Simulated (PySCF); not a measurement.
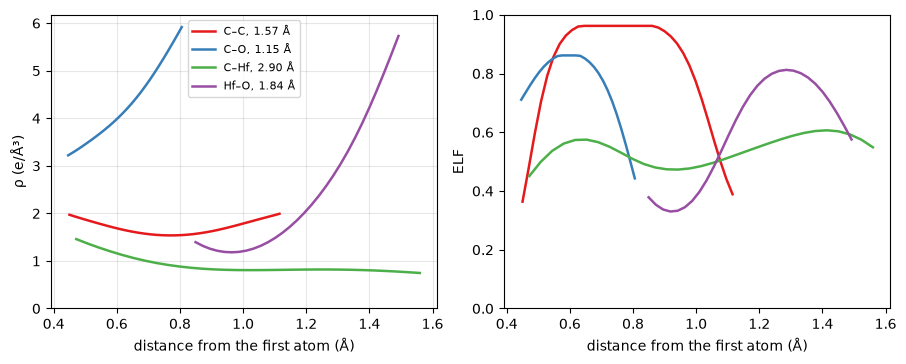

*C2HfO4 (charge +2). Electron density and electron localisation function along straight lines between neighbouring atoms. The curves leave out the atomic cores.*

Core potentials replace the inner electrons of Hf.

These are results of PySCF 2.14.0, RKS PBE0, Hf def2-SVP with ECP60, O def2-SVP, C def2-SVP; non-relativistic Hamiltonian with scalar-relativistic core potentials where named; density fitting, not measurements.

```xyz
7

Hf    0.0000    0.0000   -0.7337
O     1.2133    0.0000    0.6448
O    -1.2133    0.0000    0.6448
C     0.7826    0.0000    2.0606
C    -0.7826    0.0000    2.0606
O     1.5039    0.0000    2.9574
O    -1.5039    0.0000    2.9574
```

Compare the contacts.

C–C (1.57 Å): ρ at the midpoint is about 1.5 e/Å³; the ELF peaks at about 0.95 between the atoms, as expected for a shared electron pair.
C–O (1.15 Å): ρ is about 3.8 e/Å³ halfway; the ELF peaks at about 0.85 between the atoms; a multiple bond.
C–Hf (2.90 Å): the density is about 0.79 e/Å³ at the midpoint; the ELF reaches about 0.60 near the midpoint.
Hf–O (1.84 Å): ρ is about 1.2 e/Å³ halfway; the ELF peaks at about 0.80 in the valence shell of O, 0.6 Å from its nucleus, and drops to about 0.35 between the two atoms.

Cost: the PySCF run behind this (7 atoms in its input) took 18 s of wall time on 2 threads of Arm Neoverse V2. The host was shared, so the time is rough.
